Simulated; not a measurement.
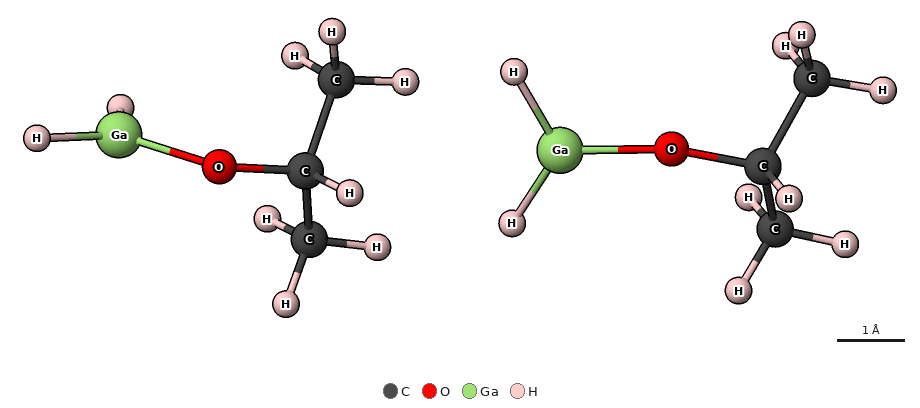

Two geometries of C₃H₉GaO, drawn at one scale. One is the start of a relaxation, the other its converged end. Style: ball-and-stick. Shown at a tilt.

Level of theory: RKS PBE0-D4/def2-TZVP. (force threshold 0.005 eV/Å; at most 150 steps)

Which one is relaxed?

Answer. The left one is the relaxed one. The start comes from GFN2-xTB. An H atom moves most after the best rigid fit: 2.14 Å. By element the largest moves are H 2.14 Å, O 0.55 Å, Ga 0.37 Å, C 0.27 Å. Some distances before and after: Ga–O 1.698 → 1.785 Å, Ga–H 1.537 → 1.557 Å, Ga–H 1.554 → 1.564 Å, C–C 1.526 → 1.518 Å. Bond angles that change, for instance: C–O–Ga 158.1° → 126.6°, O–Ga–H 123.8° → 120.0°, H–Ga–H 125.5° → 128.0°. Among other motions, groups turn about C–O by about 55°, Ga–O by about 25°. The energy falls by 6.63 kcal/mol in 32 accepted moves (35 points after the start). Largest force component: 1.8 eV/Å at the start, 0.0029 eV/Å at the end. The line search rejected the trial steps at points 5, 19, 34 of the run, counted from 0. The forces were under the threshold at step 10 (counted from 0), but the run went on from there.

The PBE0-D4/def2-TZVP relaxation behind this (14 atoms in its input) took 6.4 min of wall time on 4 threads of Intel Xeon at 2.5 GHz. Launch command: `dft run in.yaml --threads 4 --pin off --events-out ev --progress --plain --max-ram 11315MiB`. The host was shared with other jobs. The program was a development build.
